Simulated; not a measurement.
# Run report: LuIO, single-point calculation

System: LuIO (6 atoms in the cell).
Method: DFT PBE+U, scalar-relativistic, plane waves, PAW, Ueff = 4 eV on O p, no spin polarisation.

The structure was built on a prototype by a generator; it need not be a known phase. It belongs to a series of runs on one base structure; here: band edges sought over the zone. Figures and captions count atoms from 1; the log counts them from 0 in places.

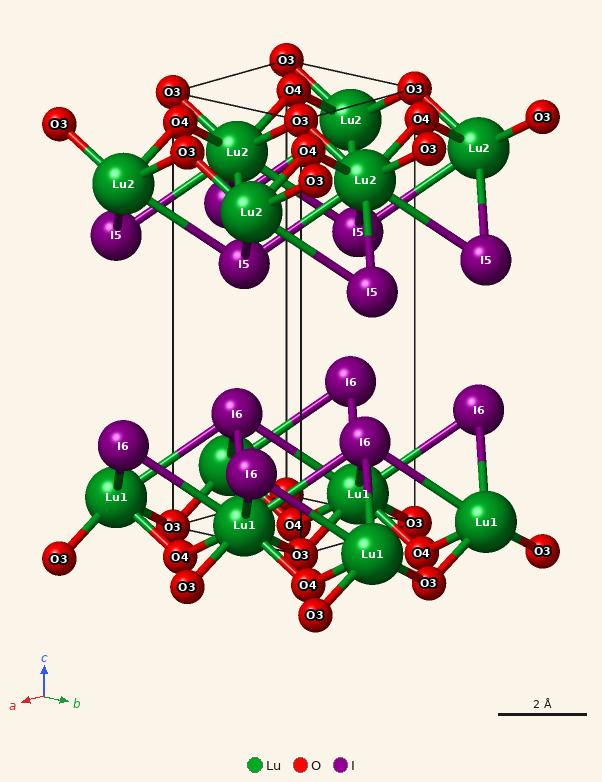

**Figure 1.** The structure (ball-and-stick view of the cell of the calculation, repeated 2 × 2 × 1, seen at an oblique angle; atoms are numbered from 1 in the order of the input). An atom can appear more than once, as a periodic image.

Input:
```yaml
crystal:
  lattice:
    - [3.8929792173, 0.0, 0.0]
    - [0.0, 3.8929792173, 0.0]
    - [0.0, 0.0, 10.2037808771]
  atoms:
    - { symbol: Lu, position: [0.5, 0.0, 0.1046730542] }
    - { symbol: Lu, position: [0.0, 0.5, 0.8953269458] }
    - { symbol: O, position: [0.0, 0.0, 0.0] }
    - { symbol: O, position: [0.5, 0.5, 0.0] }
    - { symbol: I, position: [0.5, 0.0, 0.7073752023] }
    - { symbol: I, position: [0.0, 0.5, 0.2926247977] }
basis:
  ecutwfc: 420
  xc_grid: 2
kpoints:
  mp_grid: { grid: [6, 6, 2] }
  band_path: { path: [VBM, CBM], npoints: 2 }
hamiltonian:
  xc: pbe
  hubbard: { sites: [{ species: O, l: p, u_eff: 4.0 }] }
scf:
  occupations: { method: gaussian, width: 0.02 }
output:
  forces: true
  stress: true
  eigenvalues: true
```

Hardware: 8 threads of Intel Xeon (Granite Rapids), 32 GiB of memory available, shared host.

Launch command:
```bash
dft run input.yaml --threads 8 --pin off --max-ram 14336MiB --backend cpu --events-out ev --progress --plain --runs-dir out
```

Log:
```
Lu: projections on atomic orbitals take those of the free atom [Kr 4d10] 4f14 5s2 5p6 5d1 6s2, of charge +0.00 (hamiltonian.pseudopotentials.projection_atoms); the dataset's partial waves leave at most 5.1e-5 of an orbital's norm unspanned inside its sphere
O: projections on atomic orbitals take those of the free atom [He] 2s2 2p4, of charge +0.00 (hamiltonian.pseudopotentials.projection_atoms); the dataset's partial waves leave at most 1.9e-8 of an orbital's norm unspanned inside its sphere
I: projections on atomic orbitals take those of the free atom [Kr] 4d10 5s2 5p5, of charge +0.00 (hamiltonian.pseudopotentials.projection_atoms); the dataset's partial waves leave at most 9.4e-6 of an orbital's norm unspanned inside its sphere
Engine: dft, x86_64-unknown-linux-gnu
Pseudopotentials: kind: paw
Pseudopotential: Lu, paw, valence charge 25, recommended cutoff 420 eV (normal), Lu.paw
Pseudopotential: O, paw, valence charge 6, recommended cutoff 420 eV (normal), O.paw
Pseudopotential: I, paw, valence charge 17, recommended cutoff 420 eV (normal), I.paw
Functional definition: PBE
  parameter kappa = 0.804
  parameter beta = 0.06672455060314922
  exchange = pbe_x(kappa = kappa, mu = beta*pi^2/3)
  correlation = pbe_c(beta = beta)
Crystal: 6 atoms, lattice volume = 154.641 Å³
Basis set: ecut = 420 eV, 3059 PW (Γ), exchange–correlation on 54×54×144 points (8 copies of the dense FFT grid, shifted against one another)
Bands: 58, of which v1, the nominal top of the filled ones, is band 48 counted from 1 (47 counted from 0)
Symmetry: 16 space group operations
Space group: P4/nmm (ITA 129), of the structure as read, at distance tolerance 5.4e-5 Å
k-points: 20 of 72
Non-local potential: Lu, projectors of the file, l = 0: 3, l = 1: 2, l = 2: 2, l = 3: 3
Non-local potential: O, projectors of the file, l = 0: 2, l = 1: 2, l = 2: 1
Non-local potential: I, projectors of the file, l = 0: 2, l = 1: 2, l = 2: 2, l = 3: 2
PAW form: soft (Blöchl's): semilocal exchange-correlation on the pseudo side does not see the compensation charge
PAW one-centre angular grid: Lu, 590 points (default); XC on 64 Gauss nodes
PAW one-centre angular grid: O, 110 points (default); XC on 64 Gauss nodes
PAW one-centre angular grid: I, 590 points (default); XC on 64 Gauss nodes
Initial density: superposition of atomic densities (chi_scale 0.1, normalization cell, long waves of neutral atoms under a Hubbard term (reshape's long-wave potential 0.65 eV rms, cloud 3.26 Å wide))
Initial wavefunctions: pseudopotential atomic-orbital guess
Functional: x = pbe(κ = 0.804, μ = 0.2195149727645171), c = pbe(β = 0.06672455060314922)
SCF iter   1: F=—  HF=-45640.438372 eV  |F-HF|=—  |Δ(HF+E_count)|=         —  Δρ=9.04e-2  dr2=5.02e1  ethr=3.10e-3  ⟨swp⟩=5.7  Hψ=4735  notcnv=0
preconditioner: auto → Resta (q_TF=auto, 2.520 Å⁻¹)  ε∞=4.9  [insulator: Δε(μ)=0.259 eV  Ē_g=11.702 eV  σ=0.020 eV  W_gap=1.00  n_scr=48 (ndim 8)  ℏωp=23.1 eV  f_vac=0.188  D(μ)=0.00/eV (n_scr^D=0)  ε∞_Penn≈4.9]
SCF iter   2: F=—  HF=-45633.583940 eV  |F-HF|=—  |Δ(HF+E_count)|=    6.85e0  Δρ=2.49e-2  dr2=8.41e-1  ethr=3.10e-3  ⟨swp⟩=5.8  Hψ=3425  notcnv=0  defer=67
SCF iter   3: F=—  HF=-45633.121849 eV  |F-HF|=—  |Δ(HF+E_count)|=   4.62e-1  Δρ=2.05e-2  dr2=6.67e-1  ethr=8.76e-4  ⟨swp⟩=5.9  Hψ=3834  notcnv=0  defer=63
SCF iter   4: F=—  HF=-45632.923127 eV  |F-HF|=—  |Δ(HF+E_count)|=   1.99e-1  Δρ=9.72e-3  dr2=1.65e-1  ethr=6.95e-4  ⟨swp⟩=4.3  Hψ=2746  notcnv=0  defer=63
SCF iter   5: F=—  HF=-45632.982988 eV  |F-HF|=—  |Δ(HF+E_count)|=   5.99e-2  Δρ=4.19e-3  dr2=2.11e-2  ethr=1.72e-4  ⟨swp⟩=5.0  Hψ=3693  notcnv=0  defer=66
SCF iter   6: F=—  HF=-45632.985535 eV  |F-HF|=—  |Δ(HF+E_count)|=   2.55e-3  Δρ=2.71e-3  dr2=1.07e-2  ethr=2.20e-5  ⟨swp⟩=4.2  Hψ=2409  notcnv=0  defer=66
SCF iter   7: F=—  HF=-45632.983484 eV  |F-HF|=—  |Δ(HF+E_count)|=   2.05e-3  Δρ=5.60e-4  dr2=6.71e-4  ethr=1.11e-5  ⟨swp⟩=3.2  Hψ=2160  notcnv=0  defer=66
SCF iter   8: F=—  HF=-45632.983756 eV  |F-HF|=—  |Δ(HF+E_count)|=   2.72e-4  Δρ=2.11e-4  dr2=1.27e-4  ethr=6.99e-7  ⟨swp⟩=3.0  Hψ=2177  notcnv=0  defer=66
SCF iter   9: F=—  HF=-45632.983850 eV  |F-HF|=—  |Δ(HF+E_count)|=   9.38e-5  Δρ=7.71e-5  dr2=1.13e-5  ethr=1.33e-7  ⟨swp⟩=2.7  Hψ=2353  notcnv=0  defer=66
SCF iter  10: F=—  HF=-45632.983853 eV  |F-HF|=—  |Δ(HF+E_count)|=   3.42e-6  Δρ=2.43e-5  dr2=1.45e-6  ethr=1.18e-8  ⟨swp⟩=2.8  Hψ=2242  notcnv=0  defer=66
SCF iter  11: F=—  HF=-45632.983856 eV  |F-HF|=—  |Δ(HF+E_count)|=   2.63e-6  Δρ=1.23e-5  dr2=2.33e-7  ethr=1.51e-9  ⟨swp⟩=2.5  Hψ=2196  notcnv=0  defer=66
SCF iter  12: F=-45632.983856 eV  HF=-45632.983856 eV  |F-HF|=1.86e-8  |Δ(HF+E_count)|=   2.44e-7  Δρ=3.84e-6  dr2=2.61e-8  ethr=1.04e-10  ⟨swp⟩=17.4  Hψ=8922  notcnv=0
SCF 1 converged in 12 iterations: F = -45632.983856 eV  dr2 = 2.61e-8
  greatest PAW one-centre occupation: 0.999 electrons in one spin orbital (limit 2), on the I atom at site 5 (counted from 0), in its partial waves of l = 2
```

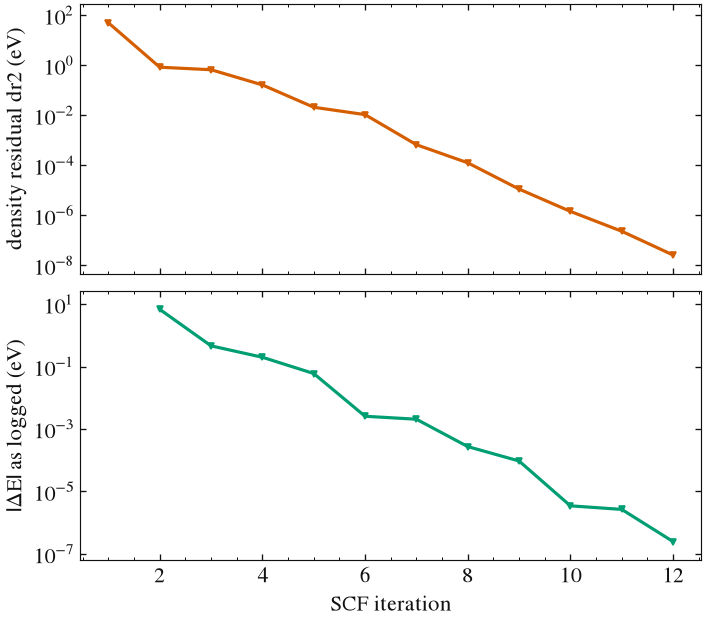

**Figure 2.** Convergence of the self-consistent field: density residual dr2 and size of the energy change against the SCF iteration. The residual falls at every step.

```
NSCF: frozen V_eff on 40 k-points
NSCF: frozen V_eff on 40 k-points
NSCF: frozen V_eff on 40 k-points
NSCF: frozen V_eff on 40 k-points
NSCF: frozen V_eff on 13 k-points
NSCF: frozen V_eff on 17 k-points
NSCF: frozen V_eff on 23 k-points
NSCF: frozen V_eff on 14 k-points
NSCF: frozen V_eff on 20 k-points
NSCF: frozen V_eff on 9 k-points
NSCF: frozen V_eff on 15 k-points
NSCF: frozen V_eff on 9 k-points
NSCF: frozen V_eff on 15 k-points
NSCF: frozen V_eff on 17 k-points
NSCF: frozen V_eff on 4 k-points
NSCF: frozen V_eff on 4 k-points
NSCF: frozen V_eff on 3 k-points
SCF converged after 12 iterations
Free energy (F): -45632.983856 eV
Harris-Foulkes:  -45632.983856 eV  (|F-HF|=1.86e-8)
Internal energy: -45632.983856 eV  (E = F + TS)
E sigma→0 (E₀):  -45632.983856 eV
Fermi energy:    9.372477 eV
--- Per-component energies (eV) ---
  E_band       = -929.776330
  E_kinetic    = 1567.015301
  E_local      = -27722.807296  (includes V_loc(G=0)·N_el)
  E_nonlocal   = 1068.145614
  E_hartree    = 12666.899641
  E_xc         = -842.362628
  E_vxc        = -965.136321  (∫ρ·V_xc dr)
  E_hubbard    = 3.182329  (on-site DFT+U / exact-exchange correction)
  E_vhub       = -13.858512  (the Hubbard potential's part of the band-sum identity)
  E_paw        = -24696.963198  (= ΣΔE_a)
  E_vpaw       = -196.930794  (= ΣTr[D̂ρ^β])
  E_aug_tail   = 0.005064  (compensation charges beyond the density's cutoff)
  E_ewald      = -7676.098684
  E_smearing   = -0.000000  (= −TS)
  E_closure    = -0.000000  (closes the sum)
  Σ components = -45632.983856   (vs F -45632.983856, Δ=0.00e0)
--- Forces (eV/Å), atoms counted from 1 ---
  atom   1  Lu    -0.00000000     0.00000000    -0.00070981
  atom   2  Lu     0.00000000     0.00000000     0.00070981
  atom   3  O      0.00000000     0.00000000    -0.00000000
  atom   4  O     -0.00000000     0.00000000     0.00000000
  atom   5  I      0.00000000     0.00000000    -0.00015207
  atom   6  I      0.00000000     0.00000000     0.00015207
  max |Σ_I F_I| component: 5.55e-17 eV/Å
--- Stress (GPa, compression-positive) ---
       -0.000308       0.000000       0.000000
        0.000000      -0.000308      -0.000000
        0.000000      -0.000000       0.038356
  P = ⅓ Tr σ = 0.0126 GPa (0.126 kbar)
--- Band table (eV; the first three rows and the last of 20) ---
  k-point 0: bands = ["-47.1235", "-47.1101", "-35.9678", "-35.9678", "-35.9673", "-35.9673", "-35.9492", "-35.9492", "-35.9492", "-35.9492", "-35.9432", "-35.9432", "-18.1645", "-17.8626", "-17.8626", "-17.8464", "-17.6908", "-17.6908", "-9.0594", "-8.5387", "-4.0290", "-4.0094", "2.7083", "3.1338", "3.1338", "3.7342", "3.9599", "3.9599", "4.1613", "4.2003", "4.2072", "4.2212", "4.2212", "4.2490", "4.2490", "4.2527", "4.2743", "4.2743", "4.2784", "4.3469", "5.5524", "5.6321", "5.6321", "6.9124", "7.3199", "7.3199", "7.4704", "7.4704", "11.1389", "11.4153", "12.3414", "12.4687", "13.0395", "13.8241", "14.0450", "14.7434", "15.0234", "15.0234"]
  k-point 1: bands = ["-47.1235", "-47.1102", "-35.9678", "-35.9678", "-35.9673", "-35.9673", "-35.9492", "-35.9492", "-35.9492", "-35.9492", "-35.9432", "-35.9432", "-18.1645", "-17.8626", "-17.8626", "-17.8464", "-17.6908", "-17.6908", "-9.0593", "-8.5387", "-4.0719", "-3.9655", "2.6719", "3.1338", "3.1338", "3.7342", "3.9598", "3.9598", "4.1711", "4.1974", "4.2003", "4.2211", "4.2211", "4.2490", "4.2490", "4.2527", "4.2744", "4.2744", "4.2784", "4.3469", "5.6310", "5.6310", "5.9964", "6.3945", "7.3689", "7.3689", "7.4211", "7.4211", "11.1612", "11.6476", "12.3414", "12.4939", "13.4385", "13.7456", "13.8217", "14.0448", "14.9060", "14.9568"]
  k-point 2: bands = ["-47.1232", "-47.1116", "-35.9674", "-35.9674", "-35.9674", "-35.9674", "-35.9493", "-35.9493", "-35.9492", "-35.9492", "-35.9430", "-35.9430", "-18.1635", "-17.9515", "-17.8485", "-17.8096", "-17.7243", "-17.6998", "-8.9500", "-8.4960", "-3.9349", "-3.9287", "2.8218", "3.1761", "3.2032", "3.6350", "3.9378", "3.9644", "4.1685", "4.1969", "4.2025", "4.2145", "4.2238", "4.2353", "4.2439", "4.2676", "4.2687", "4.2849", "4.3681", "4.3921", "5.2739", "5.3936", "6.0281", "6.4080", "6.5288", "6.8885", "7.3981", "7.5484", "11.7367", "12.1039", "12.5642", "12.9126", "13.1853", "13.7728", "13.9270", "14.3295", "14.6200", "14.7766"]
  k-point 19: bands = ["-47.1205", "-47.1205", "-35.9682", "-35.9682", "-35.9644", "-35.9644", "-35.9497", "-35.9497", "-35.9496", "-35.9496", "-35.9420", "-35.9420", "-18.1462", "-18.1462", "-17.9523", "-17.9523", "-17.7573", "-17.7573", "-8.1964", "-8.1964", "-3.2849", "-3.2849", "2.3973", "2.3973", "3.7966", "3.7966", "3.8878", "3.8878", "4.1960", "4.1960", "4.2138", "4.2138", "4.2226", "4.2226", "4.2820", "4.2820", "4.2898", "4.2898", "4.7247", "4.7247", "5.1586", "5.1586", "5.5834", "5.5834", "5.6373", "5.6373", "6.7944", "6.7944", "11.0329", "11.0329", "12.7615", "12.7615", "12.8626", "12.8626", "13.0013", "13.0013", "15.1498", "15.1498"]
Occupation matrices written to [file]
```

Summary:

- outcome: converged
- space group (tolerance 0.01 Å): P4/nmm (129)
- electrons treated: 96
- free energy: −45632.9839 eV
- Fermi energy: 9.372 eV
- gap on the k-point mesh: 3.28 eV
- gap on the band path: 3.27 eV
- pressure: 0.01 GPa
- largest force (length of the vector): 0.001 eV/Å
- wall time: 7.2 s (CPU time 48 s)
- peak memory: 0.92 GiB
